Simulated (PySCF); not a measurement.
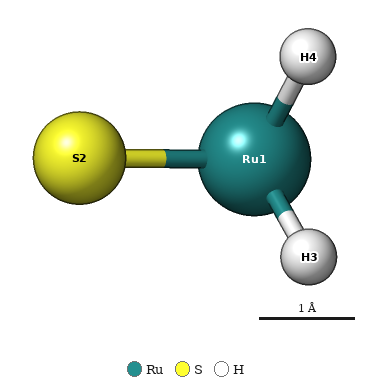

The structure (ball-and-stick view, seen at a tilt; atoms are numbered from 1 in the order of the input). Sticks mark near contacts.

Frequency calculation, with input and output: RuSH₂

- system: RuSH₂
- method: UKS-based PBE0, Ru def2-TZVP with ECP28, S def2-TZVP, H def2-TZVP; non-relativistic Hamiltonian with a scalar-relativistic core potential; density fitting (PySCF 2.14.0)

The program's output:
```
init E= -494.115094282978
  alpha nocc = 17  HOMO = -0.233714475147157  LUMO = -0.119230721843049
  beta  nocc = 17  HOMO = -0.233716333690707  LUMO = -0.119230721843049
  HOMO = -0.233714475147  LUMO = -0.119230721843  gap/eV = 3.11526
cycle= 1 E= -494.115094282991  delta_E= -1.28e-11  |g|= 1.97e-06  |ddm|= 7.11e-06
  alpha nocc = 17  HOMO = -0.233714090198212  LUMO = -0.119230406347795
  beta  nocc = 17  HOMO = -0.233715943486731  LUMO = -0.119230406347795
  HOMO = -0.233714090198  LUMO = -0.119230406348  gap/eV = 3.11526
Extra cycle  E= -494.115094283005  delta_E= -1.32e-11  |g|= 3.21e-06  |ddm|= 7.45e-06
converged SCF energy = -494.115094283005  <S^2> = 1.0127073  2S+1 = 2.247405
```

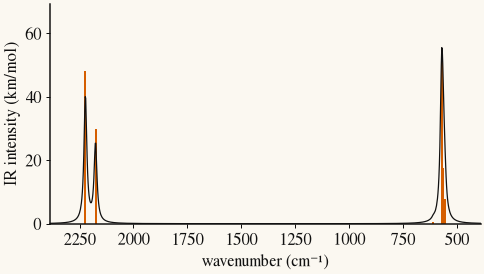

Harmonic infrared spectrum, unscaled: sticks (degenerate modes added up, dark ones marked on the axis) with a Lorentzian envelope of 16 cm⁻¹ full width, scaled to the tallest stick. 6 modes from 555 to 2223 cm⁻¹, none imaginary. The strongest line is at 570 cm⁻¹ (56 km/mol). All modes, in cm⁻¹ (km/mol): 555 (7.9), 563 (17.5), 570 (56), 609 (0.7), 2176 (30), 2223 (48).

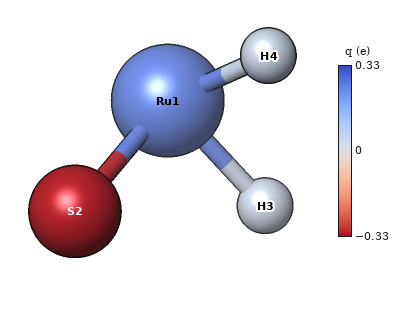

Mulliken charges, as the colour of each atom (ball-and-stick view, seen at a tilt; atoms are numbered from 1 in the order of the input). By element: Ru +0.24, S −0.31 and H +0.03 e.

The run was set up as follows.

The input:
```python
from pyscf import gto, scf, dft
mol = gto.M(atom='''
Ru     0.195655     0.338173    -0.271315
S     -0.659041    -1.139141     0.823712
H      1.457752     0.413641     0.628860
H     -0.368746     1.469972     0.628342''',
    basis={'Ru': 'def2-TZVP', 'S': 'def2-TZVP', 'H': 'def2-TZVP'},
    ecp={'Ru': 'def2-TZVP'},
    charge=0, spin=0)
mf = dft.UKS(mol, xc='PBE0')
mf.grids.atom_grid = (75, 302)
aux = {'Ru': 'def2-universal-JKFIT', 'S': 'def2-universal-JKFIT', 'H': 'def2-universal-JKFIT'}
mf = mf.density_fit(auxbasis=aux)
mf.conv_tol = 1e-09
mf.diis_space = 10
mf.max_cycle = 60
mf.verbose = 4
mf.kernel()
```

The script is an equivalent of the set-up of the self-consistent field. The run itself was carried out by a driver, which started from the orbitals of the step before it where there was one and computed the further properties.

Command:
```bash
OMP_NUM_THREADS=2 python axn.py task.json out
```

Results in brief:

```json
{"quantity": "outcome", "value": "converged"}
{"quantity": "total energy", "value": "−494.115094 hartree"}
{"quantity": "⟨S²⟩", "value": "1.013"}
{"quantity": "HOMO", "value": "−6.36 eV"}
{"quantity": "LUMO", "value": "−3.24 eV"}
{"quantity": "zero-point energy", "value": "0.015255 hartree"}
{"quantity": "dipole moment", "value": "2.89 D"}
{"quantity": "wavenumbers, lowest and highest", "value": "555 and 2223 cm⁻¹"}
{"quantity": "hardware", "value": "2 threads of Arm Neoverse V2, 24 GiB of memory available, shared host"}
{"quantity": "wall time", "value": "88 s (CPU time 2.7 min)"}
{"quantity": "peak memory", "value": "1.2 GiB"}
```

Remarks:

Checks after the run noted: the SCF density has lower symmetry than the nuclear frame; spin contamination. ⟨S²⟩ is 1.01 against 0.00 for a pure state: the solution is spin-contaminated.
